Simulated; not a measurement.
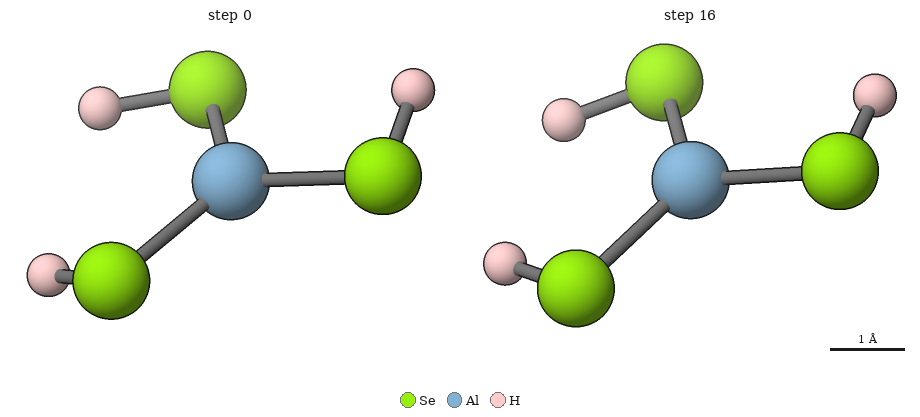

The structure of AlH3Se3 before (left) and after (right) a relaxation, at one scale.

Style: ball-and-stick. Shown from a free direction.

The start comes from PBE-D4/def2-SVP.

All numbers below come from RKS PBE0-D4/def2-TZVP.

The input:
```yaml
crystal:
  periodic: [false, false, false]
  atoms:
    - {symbol: Se, position_ang: [-2.244653, 0.672445, 0.350285]}
    - {symbol: Al, position_ang: [-0.019363, -0.030147, 0.365932]}
    - {symbol: Se, position_ang: [0.958036, -0.317343, 2.462445]}
    - {symbol: Se, position_ang: [1.240376, -0.464671, -1.551972]}
    - {symbol: H, position_ang: [-2.383219, 0.340650, -1.091166]}
    - {symbol: H, position_ang: [2.307766, -0.410036, 1.845070]}
    - {symbol: H, position_ang: [0.202356, 0.141101, -2.426295]}
basis:
  gaussian: {orbitals: def2-TZVP}
hamiltonian: {xc: pbe0, dispersion: d4}
relax: {f_tol: 0.005, max_steps: 150}
```

Question: Describe what moved and what it gained.

Answer: The atom that moves furthest after the best rigid fit is H7 (0.18 Å). Largest moves by element: H 0.18 Å, Se 0.16 Å, Al 0.03 Å. Near-neighbour distances that change, for instance: Al2–Se4 2.335 → 2.315 Å, Al2–Se3 2.331 → 2.312 Å, Se1–H5 1.486 → 1.469 Å. The energy falls by 0.43 kcal/mol in 16 geometry steps. Largest force component: 0.39 eV/Å at the start, 0.0046 eV/Å at the end. The forces were under the threshold at step 9 (counted from 0), but the run went on from there.

Time and hardware: the PBE0-D4/def2-TZVP relaxation behind this (7 atoms in its input) took 87 s (wall time) on 4 threads (processor not recorded). The program was a development build.
